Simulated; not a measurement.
# Li on Mg(0001): change of the work function

Aim: the work function of Mg(0001) at several coverages of Li (fcc site), and the dipole that each adsorbate carries.

Program: an electronic-structure code. Level of theory: plane-wave DFT, PBE, built-in PAW. Results are calculated unless marked as measured.

**1. Starting point**

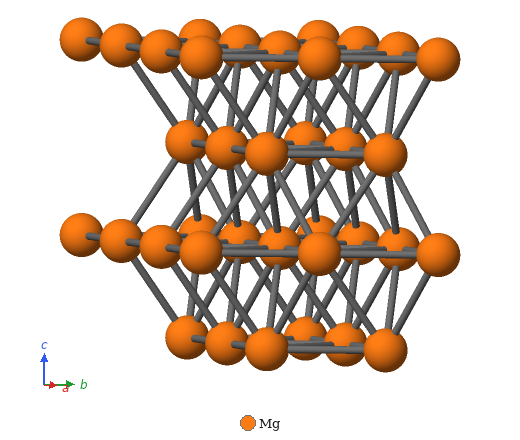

The starting structure, seen from the side, with the c axis up (magnesium orange). 3×2×1 cells are drawn. Some periodic images of atoms are drawn too.

The cell holds 4 atoms: 4 Mg. Its edges and angles: a = 3.210 Å, b = 3.210 Å, c = 25.820 Å, α = 90.0°, β = 90.0°, γ = 60.0°. Vacuum lies along c.

**2. The clean slab**

The bare slab comes first, as the zero from which every change is counted. The two lowest layers are held at bulk places and the upper ones relax. The dipole correction removes the false field that a one-sided slab makes across the periodic vacuum, so each face gets a flat vacuum level of its own.

Contents of input.yaml:

```yaml
crystal:
  lattice:
    - [3.21, 0.0, 0.0]
    - [1.605, 2.7799415461, 0.0]
    - [0.0, 0.0, 25.81956]
  atoms:
    - { symbol: Mg, position: [0.6666666667, 0.6666666667, 0.3485729424] }
    - { symbol: Mg, position: [0.0, 0.0, 0.4495243141] }
    - { symbol: Mg, position: [0.6666666667, 0.6666666667, 0.5504756859] }
    - { symbol: Mg, position: [0.0, 0.0, 0.6514270576] }
kpoints:
  mp_grid: { grid: [12, 12, 1] }
hamiltonian:
  xc: pbe
scf:
  occupations: { method: fermi_dirac, width: 0.1 }
  convergence: { dr2_threshold: 1.0e-08 }
efield:
  axis: 3
  dipole_correction: true
  ramp_position: 0.97
  ramp_width: 0.06
relax:
  f_tol: 0.02
  max_steps: 60
  constraints: [{ sites: [0, 1] }]
output:
  write_potential: true
  write_density: true
  volumetric_format: npy
```

Started as:

```bash
$ dft run input.yaml --threads 2 --pin off --max-ram 3072MiB --backend cpu --events-out ev --progress --plain --runs-dir out
```

Numbers of over 12 decimals in the logs are rounded to 6 here.

Output:

```text
Engine: dft, x86_64-unknown-linux-gnu
Pseudopotentials: kind: paw
Pseudopotential: Mg, paw, valence charge 10, recommended cutoff 420 eV (normal), Mg.paw
Functional definition: PBE
  parameter kappa = 0.804
  parameter beta = 0.066725
  exchange = pbe_x(kappa = kappa, mu = beta*pi^2/3)
  correlation = pbe_c(beta = beta)
Crystal: 4 atoms, lattice volume = 230.404 Å³
Basis set: ecut = 420 eV, 4575 PW (Γ), exchange–correlation on 48×48×360 points (8 copies of the dense FFT grid, shifted against one another)
Bands: 24, of which v1, the nominal top of the filled ones, is band 20 counted from 1 (19 counted from 0)
Symmetry: 6 space group operations
k-points: 19 of 144 (time reversal used)
Non-local potential: Mg, projectors of the file, l = 0: 3, l = 1: 2, l = 2: 1
PAW form: soft (Blöchl's): semilocal exchange-correlation on the pseudo side does not see the compensation charge
PAW one-centre angular grid: Mg, 110 points (default); XC on 64 Gauss nodes
Initial density: superposition of atomic densities (neutral atoms: chi_scale 0, normalization atom), corrected by the library's trained network
Initial wavefunctions: pseudopotential atomic-orbital guess
Functional: x = pbe(κ = 0.804, μ = 0.219515), c = pbe(β = 0.066725)
SCF iter   1: F=—  HF=-7694.613554 eV  |F-HF|=—  |Δ(HF+E_count)|=         —  Δρ=7.47e-4  dr2=5.39e-3  ethr=1.77e-3  p=0.000 e·Å  D=6.17e-14 V/Å  ΔV_dip=-0.00 eV  dr2_dipole=1.19e-8  V_vac-E_F(+/−)=3.79/3.79 eV  ⟨swp⟩=8.1  Hψ=2477  notcnv=0
efield: sawtooth ramp at fractional position 0.9700 (set: `efield.ramp_position`, or a place that a band, a saddle search or an elastic batch's reference lends), width 0.0600; the density the first Hamiltonian is built on has a dipole p = 0.000 e·Å; the dipole correction subtracts the counter field D = 6.17e-14 V/Å, which shifts the + side's vacuum level by -0.00 eV against the − side's; the planar-averaged density in the ramp window peaks in size at 1.5e-5 e/Å³
preconditioner: auto → LDOS  [metal: Δε(μ)=0.163 eV  Ē_g=4.548 eV  σ=0.100 eV  W_gap=0.39  n_scr=16 (ndim 8)  ℏωp=6.9 eV  f_vac=0.528  D(μ)=2.23/eV (n_scr^D=10)  β→1.0]
SCF iter   2: F=—  HF=-7694.613892 eV  |F-HF|=—  |Δ(HF+E_count)|=   3.38e-4  Δρ=2.82e-4  dr2=3.90e-4  ethr=1.35e-5  p=0.000 e·Å  D=1.21e-5 V/Å  ΔV_dip=-0.00 eV  dr2_dipole=1.38e-8  V_vac-E_F(+/−)=3.82/3.82 eV  ⟨swp⟩=2.1  Hψ=706  notcnv=0
SCF iter   3: F=—  HF=-7694.613923 eV  |F-HF|=—  |Δ(HF+E_count)|=   3.08e-5  Δρ=9.30e-5  dr2=4.23e-5  ethr=9.74e-7  p=-0.000 e·Å  D=-6.92e-8 V/Å  ΔV_dip=0.00 eV  dr2_dipole=1.77e-10  V_vac-E_F(+/−)=3.80/3.80 eV  ⟨swp⟩=2.3  Hψ=617  notcnv=0
SCF iter   4: F=—  HF=-7694.613944 eV  |F-HF|=—  |Δ(HF+E_count)|=   2.12e-5  Δρ=2.68e-5  dr2=4.91e-6  ethr=1.06e-7  p=-0.000 e·Å  D=-1.82e-7 V/Å  ΔV_dip=0.00 eV  dr2_dipole=5.63e-11  V_vac-E_F(+/−)=3.79/3.79 eV  ⟨swp⟩=2.0  Hψ=527  notcnv=0
SCF iter   5: F=—  HF=-7694.613928 eV  |F-HF|=—  |Δ(HF+E_count)|=   1.59e-5  Δρ=6.90e-6  dr2=4.91e-7  ethr=1.23e-8  p=-0.000 e·Å  D=-1.95e-7 V/Å  ΔV_dip=0.00 eV  dr2_dipole=5.49e-11  V_vac-E_F(+/−)=3.79/3.79 eV  ⟨swp⟩=2.1  Hψ=509  notcnv=0
SCF iter   6: F=—  HF=-7694.613928 eV  |F-HF|=—  |Δ(HF+E_count)|=   2.89e-7  Δρ=1.60e-6  dr2=2.03e-8  ethr=1.23e-9  p=-0.000 e·Å  D=-9.07e-8 V/Å  ΔV_dip=0.00 eV  dr2_dipole=2.46e-12  V_vac-E_F(+/−)=3.79/3.79 eV  ⟨swp⟩=2.0  Hψ=530  notcnv=0
SCF iter   7: F=-7694.613928 eV  HF=-7694.613928 eV  |F-HF|=7.81e-10  |Δ(HF+E_count)|=   7.85e-9  Δρ=3.82e-7  dr2=3.39e-10  ethr=2.50e-11  p=-0.000 e·Å  D=-8.51e-9 V/Å  ΔV_dip=0.00 eV  dr2_dipole=1.39e-12  V_vac-E_F(+/−)=3.79/3.79 eV  ⟨swp⟩=8.7  Hψ=2641  notcnv=0
SCF 1 converged in 7 iterations: F = -7694.613928 eV  dr2 = 3.39e-10
  greatest PAW one-centre occupation: 1.000 electrons in one spin orbital (limit 2), on the Mg atom at site 2 (counted from 0), in its partial waves of l = 0
relax step   1: F+E_penalty+E_count = -7694.61392834 eV  Δ(F+E_penalty+E_count) = +0.000e0 eV  max|allowed force component| = 4.415e-2 eV/Å  Δτ_max = 0.0000 Å  (7 SCF iters, accepted)
Initial density: handed on by an earlier stage of this run
Initial wavefunctions: those handed on with the density
iter 1 solved again at ethr=7.55e-6 eV; its pass at ethr=3.10e-3 eV (dr2=3.02e-3 eV) is discarded
SCF iter   1: F=—  HF=-7694.614722 eV  |F-HF|=—  |Δ(HF+E_count)|=         —  Δρ=2.19e-4  dr2=9.85e-4  ethr=7.55e-6  p=-0.000 e·Å  D=-2.48e-8 V/Å  ΔV_dip=0.00 eV  dr2_dipole=5.18e-5  V_vac-E_F(+/−)=3.79/3.79 eV  ⟨swp⟩=2.3  Hψ=1585  notcnv=0
efield: sawtooth ramp at fractional position 0.9700 (set: `efield.ramp_position`, or a place that a band, a saddle search or an elastic batch's reference lends), width 0.0600; the density the first Hamiltonian is built on has a dipole p = -0.000 e·Å; the dipole correction subtracts the counter field D = -2.48e-8 V/Å, which shifts the + side's vacuum level by +0.00 eV against the − side's; the planar-averaged density in the ramp window peaks in size at 3.7e-7 e/Å³
preconditioner: auto → LDOS  [metal: Δε(μ)=0.173 eV  Ē_g=4.535 eV  σ=0.100 eV  W_gap=0.41  n_scr=16 (ndim 8)  ℏωp=6.9 eV  f_vac=0.529  D(μ)=2.24/eV (n_scr^D=10)  β→1.0]
SCF iter   2: F=—  HF=-7694.614663 eV  |F-HF|=—  |Δ(HF+E_count)|=   5.89e-5  Δρ=7.35e-5  dr2=3.77e-5  ethr=2.46e-6  p=-0.000 e·Å  D=-6.75e-5 V/Å  ΔV_dip=0.00 eV  dr2_dipole=1.71e-6  V_vac-E_F(+/−)=3.79/3.79 eV  ⟨swp⟩=2.0  Hψ=503  notcnv=0
SCF iter   3: F=—  HF=-7694.614690 eV  |F-HF|=—  |Δ(HF+E_count)|=   2.70e-5  Δρ=2.08e-5  dr2=3.89e-6  ethr=9.43e-8  p=0.000 e·Å  D=9.60e-5 V/Å  ΔV_dip=-0.00 eV  dr2_dipole=1.69e-10  V_vac-E_F(+/−)=3.79/3.79 eV  ⟨swp⟩=2.0  Hψ=776  notcnv=0
SCF iter   4: F=—  HF=-7694.614664 eV  |F-HF|=—  |Δ(HF+E_count)|=   2.61e-5  Δρ=5.71e-6  dr2=4.02e-7  ethr=9.72e-9  p=0.000 e·Å  D=1.11e-4 V/Å  ΔV_dip=-0.00 eV  dr2_dipole=1.70e-8  V_vac-E_F(+/−)=3.79/3.79 eV  ⟨swp⟩=2.0  Hψ=522  notcnv=0
SCF iter   5: F=-7694.614664 eV  HF=-7694.614664 eV  |F-HF|=2.91e-9  |Δ(HF+E_count)|=   3.00e-8  Δρ=1.43e-6  dr2=7.84e-9  ethr=2.50e-11  p=0.000 e·Å  D=1.31e-4 V/Å  ΔV_dip=-0.00 eV  dr2_dipole=1.08e-9  V_vac-E_F(+/−)=3.79/3.79 eV  ⟨swp⟩=7.8  Hψ=2951  notcnv=0
SCF 2 converged in 5 iterations: F = -7694.614664 eV  dr2 = 7.84e-9
  greatest PAW one-centre occupation: 1.000 electrons in one spin orbital (limit 2), on the Mg atom at site 1 (counted from 0), in its partial waves of l = 0
relax step   2: F+E_penalty+E_count = -7694.61466413 eV  Δ(F+E_penalty+E_count) = -7.358e-4 eV  max|allowed force component| = 1.544e-2 eV/Å  Δτ_max = 0.0287 Å  (5 SCF iters, accepted)
NSCF: frozen V_eff on 19 k-points
the band table was solved once a step of the walk had ended and its energy, with any forces and stress, was formed, with the checks that follow a solve (2497 applications of the Hamiltonian). They found nothing against the state; the energy, forces and stress were not computed again (output.eigenvalues in the input reference)
WARN: The output density's exchange-correlation potential varies sharply where the density is thin. Do not read a vacuum level from v_tot or v_xc, or from such a field of the output density. On a cell that repeats whose density bears no net charge and no dipole along the vacuum's axis use v_es (v_loc + v_h of the components); under efield.dipole_correction with no amplitude use v_es + v_field, which holds any externa [...]
SCF converged after 5 iterations
Free energy (F): -7694.614664 eV
Harris-Foulkes:  -7694.614664 eV  (|F-HF|=2.91e-9)
Internal energy: -7694.543245 eV  (E = F + TS)
E sigma→0 (E₀):  -7694.578954 eV
Entropy (-TS):   -0.071420 eV (-17.855 meV/atom)
Fermi energy:    0.029478 eV
Dipole field:    D = 0.000172 V/Å  (p = 0.000219 e·Å, saw-weighted, corrected)
Work function:   Φ+ = 3.7873 eV   Φ− = 3.7918 eV
Levels:          The Fermi level and band energies are counted from a zero that moves with the ramp; work functions are not
--- Per-component energies (eV) ---
  E_band       = -1655.090317
  E_kinetic    = 297.500952
  E_local      = -32041.579110  (includes V_loc(G=0)·N_el)
  E_nonlocal   = 383.077104
  E_hartree    = 14982.417381
  E_xc         = -112.093321
  E_vxc        = -144.525409  (∫ρ·V_xc dr)
  E_paw        = -1170.697245  (= ΣΔE_a)
  E_vpaw       = -114.398191  (= ΣTr[D̂ρ^β])
  E_aug_tail   = -0.000015  (compensation charges beyond the density's cutoff)
  E_efield     = 0.000000  (sawtooth field / dipole correction)
  E_vefield    = -0.000058  (∫n·V_field dr)
  E_ewald      = 9966.831009
  E_smearing   = -0.071420  (= −TS)
  E_closure    = 0.000000  (closes the sum)
  Σ components = -7694.614664   (vs F -7694.614664, Δ=0.00e0)
--- Forces (eV/Å), atoms counted from 1 ---
  atom   1  Mg    -0.00000000     0.00000000    -0.04352537
  atom   2  Mg     0.00000000    -0.00000000     0.03942650
  atom   3  Mg    -0.00000000     0.00000000    -0.01135301
  atom   4  Mg     0.00000000    -0.00000000     0.01543564
  max |Σ_I F_I| component: 1.62e-5 eV/Å
--- Band table (eV; the first three rows and the last of 19) ---
  k-point 0: bands = [... 16 lower, -6.5118, -5.7358, -4.4563, -2.7079, -0.9499, 1.2324, 2.8336, 3.6962]
  k-point 1: bands = [... 16 lower, -6.3761, -5.6010, -4.3227, -2.5750, -0.8237, 1.3598, 2.9633, 3.8279]
  k-point 2: bands = [... 16 lower, -5.9704, -5.1979, -3.9232, -2.1781, -0.4451, 1.7374, 3.3475, 4.2198]
  k-point 18: bands = [... 16 lower, -0.2640, -0.2571, -0.2503, 0.4095, 0.4203, 0.4303, 1.5893, 2.1911]
--- Relaxed structure (2 steps of the walk, 2 accepted, 0 SCFs on fresh bases) ---
  F+E_penalty+E_count = -7694.61466413 eV   max|allowed force component| = 1.544e-2 eV/Å
  atoms:
    - { symbol: Mg, position: [0.666667, 0.666667, 0.348573] }
    - { symbol: Mg, position: [0.0, 0.0, 0.449524] }
    - { symbol: Mg, position: [0.666667, 0.666667, 0.550673] }
    - { symbol: Mg, position: [0, 0, 0.652538] }
```

Run time: 5.8 s. Hardware: 2 threads of Intel Xeon Platinum 8488C (Sapphire Rapids), shared host; peak memory 0.5 GiB; 10 s of CPU time.

The steps of the relaxation:

```
step  energy less that of the first step (eV)  largest force component (eV/Å)
   1                                   0.0000                          0.0442
   2                                  -0.0007                          0.0154
```

The run keeps the 6 symmetry operations that it works with, so distortions that break them were not tested.

The atoms that moved most (Å):

```
atom     dx     dy     dz  length
 Mg4  0.000  0.000  0.029   0.029
 Mg3  0.000  0.000  0.005   0.005
```

Final coordinates:

```xyz
4
Lattice="3.2100 0.0000 0.0000 1.6050 2.7799 0.0000 0.0000 0.0000 25.8196" Properties=species:S:1:pos:R:3
Mg    3.2100    1.8533    9.0000
Mg    0.0000    0.0000   11.6065
Mg    3.2100    1.8533   14.2181
Mg    0.0000    0.0000   16.8482
```

This step gave:

```
energy at zero smearing   : -7694.5790 eV
work function, upper face : 3.787 eV
dipole along the normal   : 2.19e-4 e·Å
```

Running mean over 2.60652 Å of the planar mean; the ramp of the sawtooth is left out. Electron's electrostatic potential energy less the Fermi level against z:

```
z (Å)  electron's electrostatic potential energy less the Fermi level (eV)
    4                                                                 3.79
    5                                                                 3.78
    6                                                                 3.64
    7                                                                 2.60
    8                                                                -2.09
    9                                                                -4.02
   10                                                                -4.04
   11                                                                -4.01
   12                                                                -3.99
   13                                                                -3.98
   14                                                                -4.00
   15                                                                -3.95
   16                                                                -3.97
   17                                                                -3.95
   18                                                                -1.31
   19                                                                 2.90
   20                                                                 3.68
   21                                                                 3.78
   22                                                                 3.79
```

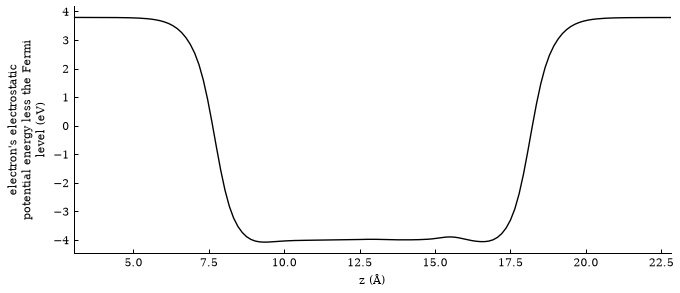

Electron's electrostatic potential energy less the Fermi level, plotted against z.

The relaxation took 2 steps and lowered the energy by 7.4e-4 eV; the largest force on the free atoms ends at 0.015 eV/Å.

The work function of the upper face is 3.79 eV.

(Continued in part 2 of 3.)

[Logs are printed without paths, hosts, clocks, repeated set-up lines and the standing remarks that a program may print on its own settings, such as how far it seeks lower states.]

[Hosts, paths, dates, database ids (printed as entryN), source tags and the programs' standing remarks are cut or masked in the printed files.]

[Maps of the electrostatic potential energy from the program leave out the sawtooth potential of an applied field or a dipole correction, so their vacuum need not be flat; planar profiles and work functions include it.]
